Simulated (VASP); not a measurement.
## A VASP study of LaInPt (AM05): structure first, properties next

What structure does LaInPt take at this level, and what are its properties? The steps: full relaxation (AM05), second relaxation, single point with fields (AM05), band structure (AM05), density of states (AM05) and independent-particle dielectric function (AM05). The start is a computed cell from the Materials Project.

Main program and level: VASP 6.6.1; AM05; plane waves and PAW (La, In_d, Pt).

**1. The structure**

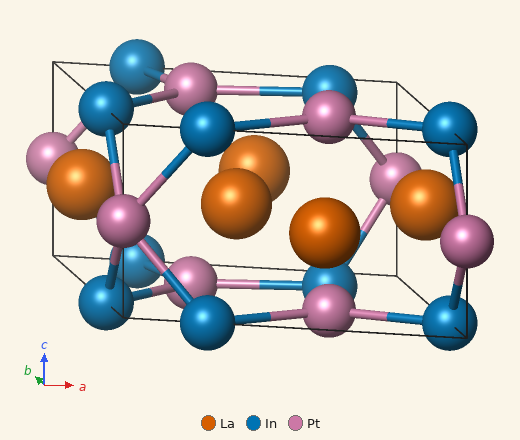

Start, viewed slightly off an axis; lanthanum orange, indium blue, platinum pink. Some periodic images of atoms are drawn too.

**2. Full relaxation (AM05)**

The start need not lie at this functional's minimum. ISIF = 3 frees volume, shape and positions, and EDIFFG sets the threshold on forces and stress at which the search stops. AM05 is built from the electron gas and the surface model, and does well on lattice constants.

The input, INCAR:

```
SYSTEM = LaInPt
PREC = Accurate
ENCUT = 400
EDIFF = 1E-06
NELM = 100
ISMEAR = 1
SIGMA = 0.2
LREAL = .FALSE.
ALGO = Normal
GGA = AM
NBANDS = 63
LASPH = .TRUE.
LORBIT = 11
LWAVE = .FALSE.
LCHARG = .FALSE.
KPAR = 8
IBRION = 2
NSW = 60
ISIF = 3
EDIFFG = -0.01
```

The input, POSCAR:

```
LaInPt
1.0
    7.7209416848      0.0000000000      0.0000000000
   -3.8604708424      6.6865316402      0.0000000000
    0.0000000000      0.0000000000      4.1844981000
La In Pt
3 3 3
Direct
    0.4139530200      0.4139530200      0.5000000000
    0.0000000000      0.5860469800      0.5000000000
    0.5860469800      0.0000000000      0.5000000000
    0.7550669700      0.7550669700      0.0000000000
    0.2449330300      0.0000000000      0.0000000000
    0.0000000000      0.2449330300      0.0000000000
    0.6666666700      0.3333333300      0.0000000000
    0.3333333300      0.6666666700      0.0000000000
    0.0000000000      0.0000000000      0.5000000000
```

The input, KPOINTS:

```
Automatic mesh
0
Gamma
4 4 6
0 0 0
```

PAW data sets: La, In_d and Pt (PBE family, release 64).

Command:

```bash
$ mpirun -np 8 vasp_std
```

The program printed:

```text
[banner, memory and clock lines left out]
running    8 mpi-ranks, on    1 nodes
 distrk:  each k-point on    1 cores,    8 groups
 distr:  one band on    1 cores,    1 groups

 POSCAR found type information on POSCAR LaInPt
 POSCAR found :  3 types and       9 ions
|                                                                             |
|           W    W    AA    RRRRR   N    N  II  N    N   GGGG   !!!           |
|           W    W   A  A   R    R  NN   N  II  NN   N  G    G  !!!           |
|           W    W  A    A  R    R  N N  N  II  N N  N  G       !!!           |
|           W WW W  AAAAAA  RRRRR   N  N N  II  N  N N  G  GGG   !            |
|           WW  WW  A    A  R   R   N   NN  II  N   NN  G    G                |
|           W    W  A    A  R    R  N    N  II  N    N   GGGG   !!!           |
|                                                                             |
|     For optimal performance we recommend to set                             |
|       NCORE = 2 up to number-of-cores-per-socket                            |
|     NCORE specifies how many cores store one orbital (NPAR=cpu/NCORE).      |
|     This setting can greatly improve the performance of VASP for DFT.       |
|     The default, NCORE=1 might be grossly inefficient on modern             |
|     multi-core architectures or massively parallel machines. Do your        |
|     Unfortunately you need to use the default for GW and RPA                |
|     calculations (for HF NCORE is supported but not extensively tested      |
|     yet).                                                                   |
|                                                                             |

|                                                                             |
|               ----> ADVICE to this user running VASP <----                  |
|                                                                             |
|     You enforced a specific xc type in the INCAR file but a different       |
|     [... a line on the potential file left out ...]
|     I HOPE YOU KNOW WHAT YOU ARE DOING!                                     |
|                                                                             |

 LDA part: xc-table for (Slater+PW92), standard interpolation
 POSCAR, INCAR and KPOINTS ok, starting setup
 FFT: planning ... GRIDC
 FFT: planning ... GRID_SOFT
 FFT: planning ... GRID
 WAVECAR not read
 entering main loop
       N       E                     dE             d eps       ncg     rms          rms(c)
DAV:   1     0.108081253429E+04    0.10808E+04   -0.34282E+04  2016   0.203E+03
DAV:   2     0.268399256681E+03   -0.81241E+03   -0.76514E+03  2056   0.449E+02
DAV:   3     0.144189721971E+02   -0.25398E+03   -0.24564E+03  2704   0.250E+02
DAV:   4    -0.441787565226E+02   -0.58598E+02   -0.56029E+02  3365   0.999E+01
DAV:   5    -0.530862840723E+02   -0.89075E+01   -0.86241E+01  3776   0.385E+01    0.144E+01
DAV:   6    -0.527427444512E+02    0.34354E+00   -0.44996E+01  3288   0.295E+01    0.667E+00
DAV:   7    -0.519158178493E+02    0.82693E+00   -0.83706E+00  3577   0.157E+01    0.381E+00
DAV:   8    -0.519558844537E+02   -0.40067E-01   -0.22108E+00  3528   0.653E+00    0.212E+00
DAV:   9    -0.518812826617E+02    0.74602E-01   -0.56039E-01  3896   0.395E+00    0.701E-01
DAV:  10    -0.518835958903E+02   -0.23132E-02   -0.61951E-02  3800   0.142E+00    0.413E-01
DAV:  11    -0.518836450010E+02   -0.49111E-04   -0.92328E-03  3928   0.587E-01    0.176E-01
DAV:  12    -0.518839112656E+02   -0.26626E-03   -0.27092E-03  3912   0.258E-01    0.839E-02
DAV:  13    -0.518841056542E+02   -0.19439E-03   -0.12146E-03  3744   0.159E-01    0.476E-02
DAV:  14    -0.518841717436E+02   -0.66089E-04   -0.32793E-04  3984   0.835E-02    0.317E-02
DAV:  15    -0.518842296183E+02   -0.57875E-04   -0.53722E-04  3576   0.845E-02    0.179E-02
DAV:  16    -0.518842302980E+02   -0.67971E-06   -0.84087E-05  3432   0.546E-02    0.858E-03
DAV:  17    -0.518842353979E+02   -0.51000E-05   -0.45835E-05  3144   0.236E-02    0.337E-03
DAV:  18    -0.518842354798E+02   -0.81902E-07   -0.94607E-06  2752   0.183E-02
   1 F= -.51884235E+02 E0= -.51879883E+02  d E =-.518842E+02
 curvature:   0.00 expect dE= 0.000E+00 dE for cont linesearch  0.000E+00
 trial: gam= 0.00000 g(F)=  0.138E-02 g(S)=  0.298E+00 ort = 0.000E+00 (trialstep = 0.100E+01)
 search vector abs. value=  0.300E+00
 bond charge predicted
       N       E                     dE             d eps       ncg     rms          rms(c)
DAV:   1    -0.568560850845E+02   -0.49718E+01   -0.11979E+02  2667   0.793E+01    0.144E+01
DAV:   2    -0.526692365547E+02    0.41868E+01   -0.21627E+01  3097   0.410E+01    0.514E+00
DAV:   3    -0.519901740562E+02    0.67906E+00   -0.25594E+00  3313   0.134E+01    0.204E+00
DAV:   4    -0.518847496075E+02    0.10542E+00   -0.86170E-01  3576   0.594E+00    0.125E+00
DAV:   5    -0.518800884583E+02    0.46611E-02   -0.10386E-01  3610   0.219E+00    0.849E-01
DAV:   6    -0.518811234224E+02   -0.10350E-02   -0.21823E-02  3664   0.963E-01    0.411E-01
DAV:   7    -0.518821740219E+02   -0.10506E-02   -0.80313E-03  3777   0.523E-01    0.172E-01
DAV:   8    -0.518826426014E+02   -0.46858E-03   -0.30405E-03  3896   0.311E-01    0.703E-02
DAV:   9    -0.518827576079E+02   -0.11501E-03   -0.87403E-04  3857   0.157E-01    0.490E-02
DAV:  10    -0.518828562389E+02   -0.98631E-04   -0.52829E-04  3896   0.985E-02    0.243E-02
DAV:  11    -0.518828878911E+02   -0.31652E-04   -0.23555E-04  4002   0.710E-02    0.872E-03
DAV:  12    -0.518828914148E+02   -0.35237E-05   -0.51176E-05  3320   0.388E-02    0.658E-03
DAV:  13    -0.518828944773E+02   -0.30625E-05   -0.31568E-05  3216   0.225E-02    0.237E-03
DAV:  14    -0.518828949132E+02   -0.43592E-06   -0.51184E-06  1896   0.143E-02
   2 F= -.51882895E+02 E0= -.51881310E+02  d E =0.134057E-02
[... from here on, the cycles between the ionic steps are left out ...]
   3 F= -.51962190E+02 E0= -.51959244E+02  d E =-.779545E-01
   4 F= -.51962174E+02 E0= -.51959257E+02  d E =-.779387E-01
   5 F= -.51963645E+02 E0= -.51960831E+02  d E =-.147092E-02
   6 F= -.51965166E+02 E0= -.51962521E+02  d E =-.299157E-02
   7 F= -.51964704E+02 E0= -.51962375E+02  d E =-.253030E-02
   8 F= -.51965518E+02 E0= -.51963004E+02  d E =-.334417E-02
   9 F= -.51966050E+02 E0= -.51963679E+02  d E =-.531908E-03
  10 F= -.51966051E+02 E0= -.51963682E+02  d E =-.532601E-03
  11 F= -.51966330E+02 E0= -.51964186E+02  d E =-.279175E-03
 trial-energy change:   -0.000279  1 .order   -0.000267   -0.000643    0.000109
 step:   0.8992(harm=  0.8872)  dis= 0.00349  next Energy=   -51.966337 (dE=-0.286E-03)
 bond charge predicted
       N       E                     dE             d eps       ncg     rms          rms(c)
DAV:   1    -0.519663658745E+02   -0.36609E-04   -0.33524E-03  3126   0.382E-01    0.441E-02
DAV:   2    -0.519663448154E+02    0.21059E-04   -0.36858E-04  3368   0.148E-01    0.170E-02
DAV:   3    -0.519663401059E+02    0.47095E-05   -0.31685E-05  3676   0.473E-02    0.844E-03
DAV:   4    -0.519663379502E+02    0.21557E-05   -0.40823E-06  2048   0.172E-02    0.317E-03
DAV:   5    -0.519663376087E+02    0.34158E-06   -0.15065E-06  1402   0.127E-02
  12 F= -.51966338E+02 E0= -.51964164E+02  d E =-.286652E-03
 curvature:  -0.90 expect dE=-0.964E-05 dE for cont linesearch -0.121E-05
 trial: gam= 0.00000 g(F)=  0.797E-05 g(S)=  0.273E-05 ort =-0.412E-04 (trialstep = 0.101E+01)
 search vector abs. value=  0.107E-04
 reached required accuracy - stopping structural energy minimisation
```

Elapsed: 4 min, on 8 MPI ranks of Intel Xeon 6975P-C (Granite Rapids), shared host; peak memory 3.2 GiB; 26 min of CPU time.

The logs omit lines about the potential files and the build; timing stands in the text.

From OUTCAR (step 2):

```text
ion  position               nearest neighbor table
   1  0.414  0.414  0.500-   7 3.13   7 3.13   8 3.13   8 3.13   9 3.20   4 3.36   4 3.36   6 3.48
                             6 3.48   5 3.48   5 3.48
   2  0.000  0.586  0.500-   8 3.13   8 3.13   7 3.13   7 3.13   9 3.20   6 3.36   6 3.36   4 3.48
                             4 3.48   5 3.48   5 3.48
   3  0.586  0.000  0.500-   7 3.13   7 3.13   8 3.13   8 3.13   9 3.20   5 3.36   5 3.36   6 3.48
                             6 3.48   4 3.48   4 3.48
   4  0.755  0.755  0.000-   9 2.82   9 2.82   8 2.97   7 2.97   5 3.28   6 3.28   1 3.36   1 3.36
                             2 3.48   2 3.48   3 3.48   3 3.48
   5  0.245  0.000  0.000-   9 2.82   9 2.82   8 2.97   7 2.97   4 3.28   6 3.28   3 3.36   3 3.36
                             1 3.48   2 3.48   1 3.48   2 3.48
   6  0.000  0.245  0.000-   9 2.82   9 2.82   7 2.97   8 2.97   5 3.28   4 3.28   2 3.36   2 3.36
                             1 3.48   1 3.48   3 3.48   3 3.48
   7  0.667  0.333  0.000-   6 2.97   5 2.97   4 2.97   3 3.13   3 3.13   2 3.13   2 3.13   1 3.13
                             1 3.13
   8  0.333  0.667  0.000-   5 2.97   6 2.97   4 2.97   2 3.13   2 3.13   3 3.13   3 3.13   1 3.13
                             1 3.13
   9  0.000  0.000  0.500-   5 2.82   5 2.82   6 2.82   4 2.82   4 2.82   6 2.82   3 3.20   2 3.20
                             1 3.20

  LATTYP: Found a hexagonal cell.
 ALAT       =     7.7209416848
 C/A-ratio  =     0.5419673235

 Subroutine GETGRP returns: Found 12 space group operations
 (whereof 12 operations were pure point group operations)

The static configuration has the point symmetry D_3h.

 Found     16 irreducible k-points:

   k-points           NKPTS =     16   k-points in BZ     NKDIM =     16   number of bands    NBANDS=     63

   dimension x,y,z NGX =    50 NGY =   50 NGZ =   28
   dimension x,y,z NGXF=   100 NGYF=  100 NGZF=   56

   ENCUT  =  400.0 eV  29.40 Ry    5.42 a.u.  12.59 12.59  6.82*2*pi/ulx,y,z

   NELECT =     102.0000    total number of electrons

 k-points in reciprocal lattice and weights: Automatic mesh
   0.00000000  0.00000000  0.00000000       0.010
   0.25000000  0.00000000  0.00000000       0.062
   0.50000000  0.00000000  0.00000000       0.031
   0.25000000  0.25000000  0.00000000       0.062
   0.00000000  0.00000000  0.16666667       0.021
   0.25000000  0.00000000  0.16666667       0.125
   0.50000000  0.00000000  0.16666667       0.062
   0.25000000  0.25000000  0.16666667       0.125
   0.00000000  0.00000000  0.33333333       0.021
[...]
0.50000000  0.00000000  0.50000000       0.031
   0.25000000  0.25000000  0.50000000       0.062

 average (electrostatic) potential at core
       1 -94.1353       2 -94.1353       3 -94.1353       4 -91.1410       5 -91.1410
       6 -91.1410       7 -64.1340       8 -64.1340       9 -64.1239

 E-fermi :   9.4501

 k-point     1 :       0.0000    0.0000    0.0000
  band No.  band energies     occupation
    ...
     45       6.7593      2.00000
     46       7.2577      2.00000
     47       7.2577      2.00000
     48       7.4719      2.00000
     49       7.4719      2.00000
     50      10.1901     -0.00000
     51      10.1901     -0.00000
     52      10.2258     -0.00000
     53      10.4056     -0.00000
     54      10.5656     -0.00000
    ...

 k-point     2 :       0.2500    0.0000    0.0000
  band No.  band energies     occupation
    ...
     46       6.7534      2.00000
     47       7.1704      2.00000
     48       8.3702      2.00000
     49       8.6419      2.00000
     50       9.4105      1.32805
     51      10.0116     -0.00053
     52      10.1788     -0.00000
     53      10.3098     -0.00000
     54      10.7492     -0.00000
     55      10.8703     -0.00000
    ...

 k-point     3 :       0.5000    0.0000    0.0000
  band No.  band energies     occupation
    ...
     45       6.5635      2.00000
     46       6.6099      2.00000
     47       7.5548      2.00000
     48       8.4095      2.00000
     49       9.3947      1.44946
     50       9.5957      0.06149
     51       9.7452     -0.05744
     52       9.9004     -0.00653
     53      10.5144     -0.00000
     54      10.5163     -0.00000
    ...

  Total        0.0133098      0.0133098     -0.0124842      0.0000000     -0.0000000      0.0000000
  in kB        0.1022822      0.1022822     -0.0959377      0.0000000     -0.0000000      0.0000000
  external PRESSURE =       0.0362089 kB  Pullay stress =       0.0000000 kB

  energy-cutoff  :      400.00
  volume of cell :      208.49
      direct lattice vectors                 reciprocal lattice vectors
     7.635150752  0.000000000 -0.000000000     0.130973183  0.075617403 -0.000000000
    -3.817575376  6.612234513 -0.000000000    -0.000000000  0.151234805 -0.000000000
     0.000000000  0.000000000  4.129683981     0.000000000  0.000000000  0.242149279

 POSITION                                       TOTAL-FORCE (eV/Angst)
 -----------------------------------------------------------------------------------
      1.56975      2.71889      2.06484         0.001889      0.003272     -0.000000
     -2.24782      3.89334      2.06484         0.001889     -0.003272      0.000000
      4.49564      0.00000      2.06484        -0.003779      0.000000      0.000000
      2.87389      4.97773     -0.00000        -0.003192     -0.005530      0.000000
      1.88736      0.00000      0.00000         0.006385      0.000000      0.000000
     -0.94368      1.63450     -0.00000        -0.003192      0.005530     -0.000000
      3.81758      2.20408     -0.00000        -0.000000      0.000000      0.000000
     -0.00000      4.40816     -0.00000        -0.000000      0.000000      0.000000
     -0.00000      0.00000      2.06484        -0.000000      0.000000      0.000000
 -----------------------------------------------------------------------------------
    total drift:                                0.000000      0.000001      0.000001

  FREE ENERGIE OF THE ION-ELECTRON SYSTEM (eV)
  ---------------------------------------------------
  free  energy   TOTEN  =       -51.9663376087 eV

  energy  without entropy=      -51.9598181741  energy(sigma->0) =      -51.96416446

 reached required accuracy - stopping structural energy minimisation

 total charge
# of ion       s       p       d       f       tot
--------------------------------------------------
    1        2.069   5.608   0.763   0.158   8.597
    2        2.069   5.608   0.763   0.158   8.597
    3        2.069   5.608   0.763   0.158   8.597
    4        0.885   0.755   9.865   0.000  11.505
    5        0.885   0.755   9.865   0.000  11.505
    6        0.885   0.755   9.865   0.000  11.505
    7        0.794   0.391   8.114   0.000   9.299
    8        0.794   0.391   8.114   0.000   9.299
    9        0.729   0.514   8.112   0.000   9.356
--------------------------------------------------
tot         11.178  20.383  56.224   0.473  88.258

[... 3 further parts left out ...]
```

The k-mesh is coarse for a metal. The PAW data sets were made with PBE, which is usual practice but a small mismatch for other functionals. The run keeps the 12 symmetry operations of its start, so it cannot find a distortion of lower symmetry.

The steps of the relaxation:

| step | energy less that of the first step (eV) | largest force (eV/Å) | pressure (GPa) | volume (Å³) |
| --- | --- | --- | --- | --- |
| 1 | 0.0000 | 0.0937 | -3.19 | 216.03 |
| 2 | 0.0013 | 0.1730 | 3.70 | 201.42 |
| 3 | -0.0780 | 0.0959 | -0.02 | 208.56 |
| 4 | -0.0779 | 0.0965 | 0.06 | 208.41 |
| 5 | -0.0794 | 0.0654 | 0.07 | 208.38 |
| 6 | -0.0809 | 0.0524 | 0.07 | 208.32 |
| 7 | -0.0805 | 0.0886 | 0.10 | 208.20 |
| 8 | -0.0813 | 0.0511 | 0.08 | 208.27 |
| 9 | -0.0818 | 0.0225 | -0.13 | 208.74 |
| 10 | -0.0818 | 0.0221 | -0.13 | 208.75 |
| 11 | -0.0821 | 0.0106 | 0.02 | 208.45 |
| 12 | -0.0821 | 0.0064 | 0.00 | 208.49 |

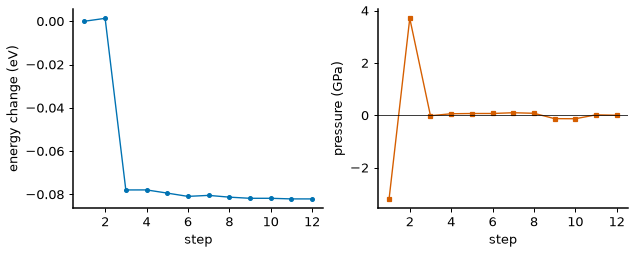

Energy and pressure along the relaxation.

| conventional cell, symmetrised | before | after | change |
| --- | --- | --- | --- |
| a (Å) | 7.721 | 7.635 | -1.1 % |
| b (Å) | 7.721 | 7.635 | -1.1 % |
| c (Å) | 4.184 | 4.130 | -1.3 % |
| volume (Å³/atom) | 24.00 | 23.17 | -3.5 % |

The atoms that moved most (Å, as changes of fractional coordinates times the final cell):

| atom | dx | dy | dz | length |
| --- | --- | --- | --- | --- |
| La2 | -0.011 | 0.018 | 0.000 | 0.021 |
| La3 | 0.021 | 0.000 | 0.000 | 0.021 |
| La1 | -0.011 | -0.018 | 0.000 | 0.021 |
| In6 | -0.009 | 0.015 | 0.000 | 0.017 |
| In5 | 0.017 | 0.000 | 0.000 | 0.017 |
| In4 | -0.009 | -0.015 | 0.000 | 0.017 |

Final coordinates:

```xyz
9
Lattice="7.6352 0.0000 0.0000 -3.8176 6.6122 0.0000 0.0000 0.0000 4.1297" Properties=species:S:1:pos:R:3 pbc="T T T"
La    1.5698    2.7189    2.0648
La   -2.2478    3.8933    2.0648
La    4.4956    0.0000    2.0648
In    2.8739    4.9777    0.0000
In    1.8874    0.0000    0.0000
In   -0.9437    1.6345    0.0000
Pt    3.8176    2.2041    0.0000
Pt    0.0000    4.4082    0.0000
Pt    0.0000    0.0000    2.0648
```

Numbers from this step:

```yaml
electrons: 102
bands: 63
irreducible_k_points: 16
symmetry_operations: 12
free_energy_toten: -51.9663 eV
energy_at_zero_smearing: -51.9642 eV
fermi_energy: 9.450 eV
pressure: 0.003621 GPa
metallic: yes
scf_cycles_over_all_ionic_steps: 100
```

It ends with a largest force of 0.006 eV/Å and a pressure of 0.00 GPa.

(Part 1 of 4 ends here.)

[Lines on the potential files, build, host, timing and source positions are cut from VASP's logs without a mark.]

[Logs are printed without paths, hosts, clocks, repeated set-up lines and the standing remarks that a program may print on its own settings, such as how far it seeks lower states.]

[Hosts, paths, dates, database ids (printed as entryN), source tags and the programs' standing remarks are cut or masked in the printed files.]

[A measured line is paired with the nearest computed mode of its activity, which favours agreement.]

[In band tables of VASP the shares of atoms and orbitals are scaled to a sum of 1 inside the atoms' spheres.]
